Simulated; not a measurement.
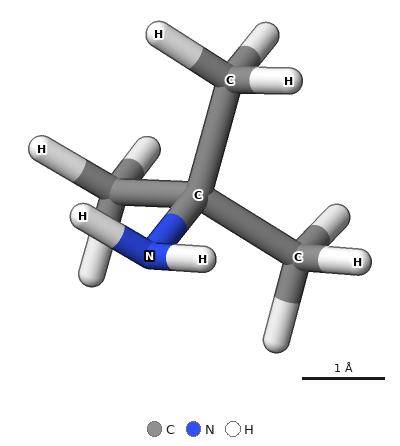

**Figure 1.** The structure as given in the input (stick view, seen at a tilt).

## Geometry relaxation, with input and output: C4H11N

The run: geometry relaxation of C4H11N, SMILES CC(C)(C)N. Method and program: HF/3-21G, RHF.

The geometry comes from this level: PBE0-D4/def2-TZVP. Figures and captions count atoms from 1; the log counts them from 0 in places.

### Log
```
The last accepted step is kept in runs//last_step.txt (removed where the run ends without a failure and the disk answers)
Functional definition: HF
  name "HF"
  exchange = exact_x
  correlation = 0
935 factors; integrals over basis functions are off by at most 4.9e-4 eV
mean field evaluation 1: about -5743.1683 eV, gradient 3.1e1 eV
mean field evaluation 2: about -5743.1535 eV, gradient 3.1e1 eV
mean field evaluation 4: about -5745.6357 eV, gradient 2.7e0 eV
mean field evaluation 8: about -5745.6559 eV, gradient 3.7e-2 eV
mean field -5745.65591552 eV, -211.1489603500 hartree, gradient 3.3e-5 eV, S^2 0.000000; 0 other end points of the search recorded, 0 dependent functions left out
the calculation of the forces begins
reference -5745.65591552 eV, -211.1489603500 hartree; 21, 21 occupied and 46, 46 virtual orbitals, 935 factors
relax step   1: F+E_penalty+E_count = -5745.65591552 eV  Δ(F+E_penalty+E_count) = +0.000e0 eV  max|allowed force component| = 7.751e-1 eV/Å  Δτ_max = 0.0000 Å  (23 SCF iters, accepted)
these checks for a lower state are left out or cut short: starts, cluster_reference, orbital_swaps, neighbouring_geometries, increment
935 factors; integrals over basis functions are off by at most 4.9e-4 eV
mean field -5745.69784143 eV, -211.1505010985 hartree, gradient 5.8e-5 eV, S^2 0.000000; 0 other end points of the search recorded, 0 dependent functions left out
the calculation of the forces begins
reference -5745.69784143 eV, -211.1505010985 hartree; 21, 21 occupied and 46, 46 virtual orbitals, 935 factors
relax step   2: F+E_penalty+E_count = -5745.69784143 eV  Δ(F+E_penalty+E_count) = -4.193e-2 eV  max|allowed force component| = 3.636e-1 eV/Å  Δτ_max = 0.0406 Å  (22 SCF iters, accepted)
these checks for a lower state are left out or cut short: starts, cluster_reference, orbital_swaps, neighbouring_geometries, increment
935 factors; integrals over basis functions are off by at most 5.0e-4 eV
mean field evaluation 16: about -5745.7112 eV, gradient 1.9e0 eV
mean field -5745.70528741 eV, -211.1507747335 hartree, gradient 5.9e-5 eV, S^2 0.000000; 0 other end points of the search recorded, 0 dependent functions left out
the calculation of the forces begins
reference -5745.70528741 eV, -211.1507747335 hartree; 21, 21 occupied and 46, 46 virtual orbitals, 935 factors
relax step   3: F+E_penalty+E_count = -5745.70528741 eV  Δ(F+E_penalty+E_count) = -7.446e-3 eV  max|allowed force component| = 8.177e-2 eV/Å  Δτ_max = 0.0391 Å  (22 SCF iters, accepted)
these checks for a lower state are left out or cut short: starts, cluster_reference, orbital_swaps, neighbouring_geometries, increment
935 factors; integrals over basis functions are off by at most 5.0e-4 eV
mean field -5745.70580172 eV, -211.1507936338 hartree, gradient 5.4e-5 eV, S^2 0.000000; 0 other end points of the search recorded, 0 dependent functions left out
the calculation of the forces begins
reference -5745.70580172 eV, -211.1507936338 hartree; 21, 21 occupied and 46, 46 virtual orbitals, 935 factors
relax step   4: F+E_penalty+E_count = -5745.70580172 eV  Δ(F+E_penalty+E_count) = -5.143e-4 eV  max|allowed force component| = 4.167e-2 eV/Å  Δτ_max = 0.0099 Å  (23 SCF iters, accepted)
these checks for a lower state are left out or cut short: starts, cluster_reference, orbital_swaps, neighbouring_geometries, increment
935 factors; integrals over basis functions are off by at most 5.0e-4 eV
mean field -5745.70586980 eV, -211.1507961358 hartree, gradient 5.4e-5 eV, S^2 0.000000; 0 other end points of the search recorded, 0 dependent functions left out
the calculation of the forces begins
reference -5745.70586980 eV, -211.1507961358 hartree; 21, 21 occupied and 46, 46 virtual orbitals, 935 factors
relax step   5: F+E_penalty+E_count = -5745.70586980 eV  Δ(F+E_penalty+E_count) = -6.808e-5 eV  max|allowed force component| = 5.164e-3 eV/Å  Δτ_max = 0.0017 Å  (24 SCF iters, accepted)
these checks for a lower state are left out or cut short: starts, cluster_reference, orbital_swaps, neighbouring_geometries, increment
935 factors; integrals over basis functions are off by at most 5.0e-4 eV
mean field evaluation 32: about -5745.7237 eV, gradient 2.5e-5 eV
mean field -5745.70587114 eV, -211.1507961851 hartree, gradient 5.4e-5 eV, S^2 0.000000; 0 other end points of the search recorded, 0 dependent functions left out
the calculation of the forces begins
reference -5745.70587114 eV, -211.1507961851 hartree; 21, 21 occupied and 46, 46 virtual orbitals, 935 factors
relax step   6: F+E_penalty+E_count = -5745.70587114 eV  Δ(F+E_penalty+E_count) = -1.342e-6 eV  max|allowed force component| = 5.120e-4 eV/Å  Δτ_max = 0.0004 Å  (23 SCF iters, accepted)
```

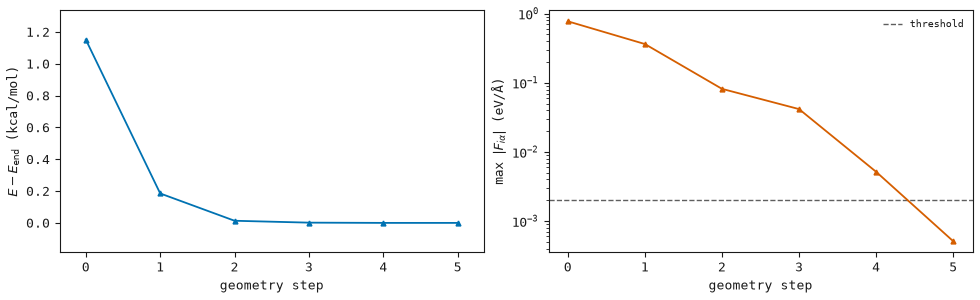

**Figure 2.** Progress of the relaxation, step by step (the first geometry is step 0 here and step 1 in the log).

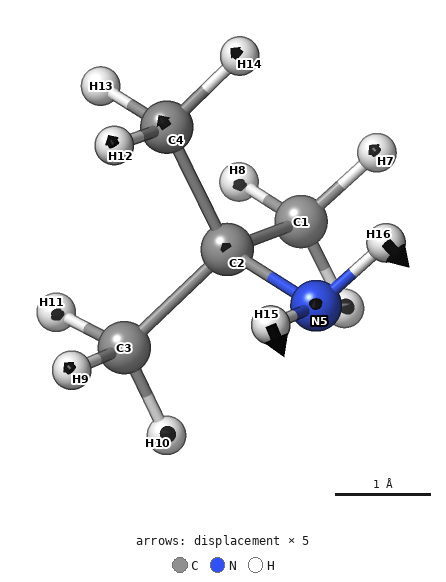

**Figure 3.** The starting structure with the displacements as black arrows, magnified 5 times (ball-and-stick view, seen at a tilt). The two geometries are laid on each other by the best rigid fit. The energy falls by 1.15 kcal/mol in 5 geometry steps. The largest force component goes from 0.78 to 0.00051 eV/Å. The largest moves after the best rigid fit, 0.074 Å, are those of H15 and H16. Largest moves by element: H 0.074 Å, C 0.031 Å, N 0.020 Å. Among the contacts that change: C2–N5 1.464 → 1.478 Å, C2–C4 1.530 → 1.543 Å, C1–C2 1.523 → 1.535 Å, C1–H6 1.092 → 1.082 Å. Among the angles that change: H15–N5–H16 106.6° → 110.6°, C2–N5–H15 110.0° → 112.9°. (Atoms are counted from 1 in the order of the input.)

```
935 factors; integrals over basis functions are off by at most 5.0e-4 eV
mean field -5745.70587114 eV, -211.1507961851 hartree, gradient 5.4e-5 eV, S^2 0.000000; 1 other end points of the search recorded, 0 dependent functions left out
the calculation of the forces begins
reference -5745.70587114 eV, -211.1507961851 hartree; 21, 21 occupied and 46, 46 virtual orbitals, 935 factors
Total energy: -5745.70587114 eV, -211.1507961851 hartree
Atom 0 at    -0.242033     0.656113    -1.349732 Å, force     0.000046     0.000100    -0.000021 eV/Å
Atom 1 at    -0.058525     0.081088     0.061630 Å, force    -0.000032    -0.000130     0.000090 eV/Å
Atom 2 at     1.365208     0.364099     0.560794 Å, force     0.000072     0.000127    -0.000044 eV/Å
Atom 3 at    -0.323335    -1.438714     0.052113 Å, force    -0.000063    -0.000117     0.000015 eV/Å
Atom 4 at    -0.987858     0.805775     0.954205 Å, force    -0.000512    -0.000179     0.000386 eV/Å
Atom 5 at    -0.076827     1.725533    -1.327791 Å, force     0.000116    -0.000005    -0.000077 eV/Å
Atom 6 at    -1.250639     0.471444    -1.707420 Å, force    -0.000023    -0.000058     0.000144 eV/Å
Atom 7 at     0.453826     0.198667    -2.043986 Å, force     0.000052     0.000080    -0.000057 eV/Å
Atom 8 at     1.501540    -0.028637     1.564040 Å, force    -0.000185    -0.000015    -0.000019 eV/Å
Atom 9 at     1.532857     1.433074     0.585712 Å, force     0.000095    -0.000025    -0.000105 eV/Å
Atom 10 at     2.098914    -0.100175    -0.088505 Å, force     0.000101     0.000059    -0.000034 eV/Å
Atom 11 at    -0.209067    -1.847287     1.051407 Å, force     0.000025     0.000308    -0.000054 eV/Å
Atom 12 at     0.368394    -1.950674    -0.608020 Å, force     0.000054    -0.000467    -0.000127 eV/Å
Atom 13 at    -1.334437    -1.642825    -0.286397 Å, force     0.000090     0.000284     0.000050 eV/Å
Atom 14 at    -0.889930     0.540201     1.920025 Å, force    -0.000284     0.000079    -0.000507 eV/Å
Atom 15 at    -1.948188     0.732417     0.662125 Å, force     0.000447    -0.000040     0.000361 eV/Å
Dipole moment:    -0.078398    -0.247166     0.028189 e Å
```

### Trajectory as extended XYZ (Å, eV, eV/Å), 6 frames, from step=1 to step=6
```
16
Properties=species:S:1:pos:R:3:forces:R:3 step=1 energy=-5745.65592
C    -0.2396    0.6586   -1.3387   -0.0625   0.2840  -0.6938
C    -0.0605    0.0978    0.0659    0.4058  -0.0750  -0.3565
C     1.3553    0.3689    0.5571    0.7080   0.1444   0.2202
C    -0.3258   -1.4087    0.0588   -0.1429  -0.7344   0.0079
N    -0.9774    0.8221    0.9479   -0.7751  -0.3328   0.6032
H    -0.0508    1.7337   -1.3442   -0.0672  -0.3184   0.0598
H    -1.2601    0.4908   -1.6964    0.2543   0.0419   0.1130
H     0.4435    0.1773   -2.0423   -0.1613   0.1166   0.1990
H     1.4921   -0.0095    1.5748   -0.0569   0.0990  -0.2585
H     1.5547    1.4421    0.5647   -0.1185  -0.3101  -0.0005
H     2.0923   -0.1218   -0.0828   -0.2069   0.1247   0.1476
H    -0.2127   -1.8248    1.0642   -0.0290   0.1132  -0.2416
H     0.3655   -1.9382   -0.6033   -0.1897   0.2080   0.1911
H    -1.3440   -1.6192   -0.2814    0.2465   0.0631   0.0861
H    -0.8963    0.4710    1.8960    0.0939   0.2890  -0.0427
H    -1.9363    0.6600    0.6599    0.1014   0.2869  -0.0345
16
Properties=species:S:1:pos:R:3:forces:R:3 step=2 energy=-5745.69784
C    -0.2383    0.6575   -1.3472   -0.0519   0.1149  -0.2387
C    -0.0569    0.0877    0.0612    0.0300  -0.0197  -0.0285
C     1.3636    0.3664    0.5570    0.2412   0.0623   0.1081
C    -0.3263   -1.4260    0.0565   -0.0303  -0.2764  -0.0171
N    -0.9852    0.8134    0.9531   -0.3636  -0.1809   0.2785
H    -0.0627    1.7279   -1.3356   -0.0125  -0.0848   0.0273
H    -1.2515    0.4835   -1.7045    0.0688   0.0001   0.0387
H     0.4502    0.1916   -2.0468   -0.0383   0.0198   0.0704
H     1.5004   -0.0167    1.5664   -0.0253   0.0173  -0.0732
H     1.5432    1.4361    0.5738   -0.0414  -0.0797  -0.0072
H     2.0999   -0.1079   -0.0859   -0.0727   0.0261   0.0300
H    -0.2127   -1.8388    1.0569   -0.0049   0.0580  -0.0640
H     0.3636   -1.9456   -0.6030   -0.0365   0.0461   0.0376
H    -1.3391   -1.6341   -0.2825    0.0699   0.0443   0.0250
H    -0.8988    0.5070    1.9147    0.0771   0.1367  -0.1610
H    -1.9495    0.6979    0.6658    0.1904   0.1159  -0.0260
16
Properties=species:S:1:pos:R:3:forces:R:3 step=3 energy=-5745.70529
C    -0.2458    0.6554   -1.3492    0.0484  -0.0050  -0.0181
C    -0.0578    0.0807    0.0609   -0.0339   0.0658   0.0379
C     1.3639    0.3630    0.5643    0.0254  -0.0010  -0.0449
C    -0.3192   -1.4392    0.0486   -0.0382   0.0117   0.0342
N    -0.9864    0.8108    0.9537    0.0211  -0.0818  -0.0300
H    -0.0762    1.7239   -1.3306   -0.0065   0.0087   0.0056
H    -1.2565    0.4727   -1.7015   -0.0004   0.0024  -0.0024
H     0.4456    0.1945   -2.0455   -0.0013   0.0002  -0.0104
H     1.4949   -0.0273    1.5690    0.0027   0.0019   0.0013
H     1.5354    1.4312    0.5854   -0.0054   0.0084   0.0070
H     2.0983   -0.1056   -0.0811    0.0098  -0.0019   0.0029
H    -0.2048   -1.8483    1.0475    0.0017  -0.0126   0.0024
H     0.3738   -1.9486   -0.6124   -0.0062   0.0101   0.0069
H    -1.3300   -1.6439   -0.2900   -0.0038  -0.0114  -0.0042
H    -0.8885    0.5444    1.9194   -0.0066   0.0021   0.0062
H    -1.9467    0.7364    0.6616   -0.0068   0.0023   0.0058
16
Properties=species:S:1:pos:R:3:forces:R:3 step=4 energy=-5745.70580
C    -0.2425    0.6560   -1.3499    0.0064  -0.0064   0.0113
C    -0.0592    0.0812    0.0622    0.0342  -0.0166  -0.0310
C     1.3653    0.3639    0.5612   -0.0106  -0.0033  -0.0092
C    -0.3233   -1.4389    0.0520    0.0032   0.0018  -0.0025
N    -0.9873    0.8052    0.9537   -0.0417   0.0260   0.0390
H    -0.0778    1.7255   -1.3283   -0.0021   0.0003   0.0014
H    -1.2508    0.4702   -1.7079    0.0008   0.0021  -0.0002
H     0.4543    0.1990   -2.0436   -0.0022  -0.0010   0.0007
H     1.5018   -0.0300    1.5640    0.0005   0.0022  -0.0004
H     1.5331    1.4328    0.5867   -0.0018   0.0002   0.0019
H     2.0987   -0.0998   -0.0889   -0.0012  -0.0012   0.0018
H    -0.2089   -1.8480    1.0511    0.0000   0.0008   0.0016
H     0.3690   -1.9500   -0.6083   -0.0011  -0.0013   0.0006
H    -1.3341   -1.6436   -0.2868   -0.0014   0.0010  -0.0001
H    -0.8902    0.5422    1.9203    0.0100  -0.0025  -0.0056
H    -1.9482    0.7343    0.6628    0.0069  -0.0020  -0.0094
16
Properties=species:S:1:pos:R:3:forces:R:3 step=5 energy=-5745.70587
C    -0.2421    0.6561   -1.3497    0.0002   0.0006   0.0001
C    -0.0586    0.0811    0.0617    0.0026   0.0002  -0.0023
C     1.3652    0.3640    0.5608    0.0000   0.0006  -0.0001
C    -0.3233   -1.4387    0.0521   -0.0009  -0.0008   0.0007
N    -0.9878    0.8059    0.9542   -0.0052  -0.0012   0.0042
H    -0.0771    1.7255   -1.3278    0.0005  -0.0007   0.0000
H    -1.2506    0.4713   -1.7075   -0.0003  -0.0003   0.0006
H     0.4539    0.1986   -2.0439    0.0003   0.0004  -0.0001
H     1.5016   -0.0288    1.5640   -0.0007  -0.0002   0.0002
H     1.5328    1.4330    0.5860    0.0000  -0.0005  -0.0007
H     2.0988   -0.1002   -0.0886    0.0001   0.0004  -0.0002
H    -0.2089   -1.8475    1.0513   -0.0004   0.0006  -0.0001
H     0.3685   -1.9506   -0.6081    0.0003  -0.0003  -0.0003
H    -1.3344   -1.6430   -0.2865    0.0001   0.0006   0.0005
H    -0.8899    0.5406    1.9201   -0.0010   0.0008  -0.0045
H    -1.9482    0.7328    0.6621    0.0043  -0.0001   0.0018
16
Properties=species:S:1:pos:R:3:forces:R:3 step=6 energy=-5745.70587
C    -0.2420    0.6561   -1.3497    0.0000   0.0001   0.0000
C    -0.0585    0.0811    0.0616    0.0000  -0.0001   0.0001
C     1.3652    0.3641    0.5608    0.0001   0.0001   0.0000
C    -0.3233   -1.4387    0.0521   -0.0001  -0.0001   0.0000
N    -0.9879    0.8058    0.9542   -0.0005  -0.0002   0.0004
H    -0.0768    1.7255   -1.3278    0.0001   0.0000  -0.0001
H    -1.2506    0.4714   -1.7074    0.0000  -0.0001   0.0001
H     0.4538    0.1987   -2.0440    0.0001   0.0001  -0.0001
H     1.5015   -0.0286    1.5640   -0.0002   0.0000   0.0000
H     1.5329    1.4331    0.5857    0.0001   0.0000  -0.0001
H     2.0989   -0.1002   -0.0885    0.0001   0.0001   0.0000
H    -0.2091   -1.8473    1.0514    0.0000   0.0003  -0.0001
H     0.3684   -1.9507   -0.6080    0.0001  -0.0005  -0.0001
H    -1.3344   -1.6428   -0.2864    0.0001   0.0003   0.0001
H    -0.8899    0.5402    1.9200   -0.0003   0.0001  -0.0005
H    -1.9482    0.7324    0.6621    0.0004   0.0000   0.0004
```

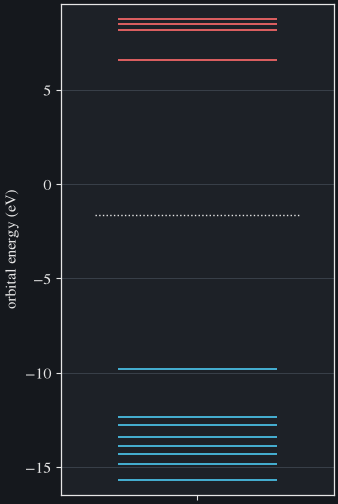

**Figure 4.** Orbital energies near the frontier; the dotted line parts filled from empty levels, and levels within 0.02 eV of each other stand side by side. Highest filled −9.81 eV, lowest empty 6.56 eV, 16.37 eV apart.

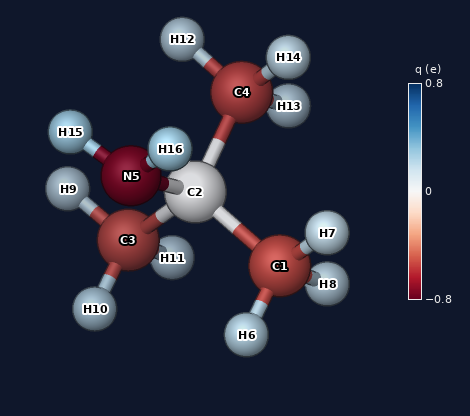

**Figure 5.** Mulliken charges, as the colour of each atom (ball-and-stick view, seen at a tilt; atoms are numbered from 1 in the order of the input). By element: C −0.54 to −0.01, N −0.76 and H +0.19 to +0.29 e.

The run was set up as follows.

### Input
```yaml
crystal:
  periodic: [false, false, false]
  atoms:
    - symbol: C
      position_ang: [-0.239600, 0.658600, -1.338700]
    - symbol: C
      position_ang: [-0.060500, 0.097800, 0.065900]
    - symbol: C
      position_ang: [1.355300, 0.368900, 0.557100]
    - symbol: C
      position_ang: [-0.325800, -1.408700, 0.058800]
    - symbol: N
      position_ang: [-0.977400, 0.822100, 0.947900]
    - symbol: H
      position_ang: [-0.050800, 1.733700, -1.344200]
    - symbol: H
      position_ang: [-1.260100, 0.490800, -1.696400]
    - symbol: H
      position_ang: [0.443500, 0.177300, -2.042300]
    - symbol: H
      position_ang: [1.492100, -0.009500, 1.574800]
    - symbol: H
      position_ang: [1.554700, 1.442100, 0.564700]
    - symbol: H
      position_ang: [2.092300, -0.121800, -0.082800]
    - symbol: H
      position_ang: [-0.212700, -1.824800, 1.064200]
    - symbol: H
      position_ang: [0.365500, -1.938200, -0.603300]
    - symbol: H
      position_ang: [-1.344000, -1.619200, -0.281400]
    - symbol: H
      position_ang: [-0.896300, 0.471000, 1.896000]
    - symbol: H
      position_ang: [-1.936300, 0.660000, 0.659900]
basis:
  gaussian:
    orbitals: 3-21G.json
hamiltonian:
  xc: hf
relax:
  f_tol: 0.002
output: {orbitals: {seedname: orbitals}}
```

Run as:
```bash
dft run molecule.yaml --threads 1 --pin off --max-ram 3480MiB --events-out events.jsonl --progress --plain --runs-dir runs
```

### Summary

| quantity | value |
| --- | --- |
| outcome | converged |
| total energy | −211.150796 hartree |
| basis functions | 67 |
| largest force | 0.001 eV/Å |
| SCF solution under orbital rotations | stable |
| HOMO | −9.81 eV |
| LUMO | 6.56 eV |
| dipole moment | 1.25 D |
| hardware | 1 thread of Arm Neoverse V2, 24 GiB of memory available, shared host |
| wall time | 7.2 s |
| peak memory | 0.12 GiB |
